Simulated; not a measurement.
CdTe: single-point calculation

System: CdTe (2 atoms in the cell).
Method: DFT, r2SCAN, all-electron datasets made for the crystal.

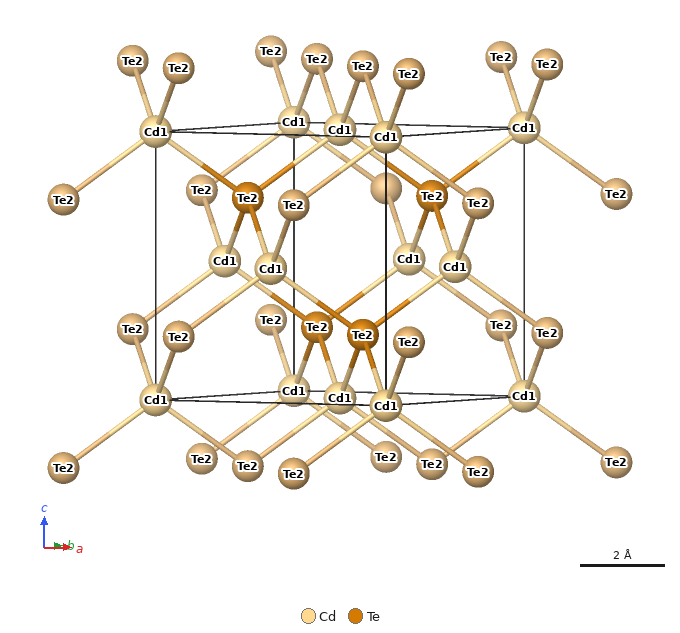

Figure 1. The structure as given in the input (ball-and-stick view of the cell 4 times as large as that of the calculation, set on its symmetry axes, seen at an oblique angle; neighbours outside the cell are drawn fainter; atoms are numbered from 1 in the order of the input). An atom can appear more than once, as a periodic image. Near neighbours in the periodic cell (some may lie outside the picture): Cd has 4 Te at 2.78 Å; Te has 4 Cd at 2.78 Å.

The input
```yaml
crystal:
  lattice:
    - [0.0, 3.2107237299, 3.2107237299]
    - [3.2107237299, 0.0, 3.2107237299]
    - [3.2107237299, 3.2107237299, 0.0]
  atoms:
    - { symbol: Cd, position: [0.0, 0.0, 0.0] }
    - { symbol: Te, position: [0.25, 0.25, 0.25] }
kpoints:
  mp_grid: { grid: [11, 11, 11], shift: [0.5, 0.5, 0.5] }
scf:
  occupations: { method: fermi_dirac, width: 0.1 }
hamiltonian:
  xc: r2scan
  pseudopotentials: { kind: all_electron, datasets: crystal }
output:
  forces: true
  stress: true
  eigenvalues: true
accuracy: high
```

Hardware: 1 thread of Arm Neoverse V1, 112 GiB of memory available, shared host.

Launched with:
```bash
dft run input.yaml --threads 1 --pin off --max-ram 2048MiB --backend cpu --events-out ev --progress --plain --runs-dir out
```

The program's output
```
Error: hamiltonian.pseudopotentials.datasets: crystal, beside a feature not held to (accuracy, as the run sets its own cutoffs) — the datasets of this kind: all_electron run are made for its crystal, and no such run has been held to what stands beside, or a reason given rules it out; change each as told or leave it out, or set another kind (and leave the keys of all_electron out)
```

What the run reported

| quantity | value |
| --- | --- |
| outcome | refused by the program |
| space group (tolerance 0.01 Å) | F-43m (216) |

Settings chosen away from the usual ones: kpoints.mp_grid.shift = [0.5, 0.5, 0.5], accuracy = "high". The program refused the input: “hamiltonian.pseudopotentials.datasets: crystal, beside a feature not held to (accuracy, as the run sets its own cutoffs) — the datasets of this kind: all_electron run are made for its crystal, and no such run has been held to what stands beside, or a reason given rules it out …”

The run behind this (2 atoms in its input) lasted 0.04 s of wall time on one thread of Arm Neoverse V1. The machine was shared, so the time is rough. The program was a development build.
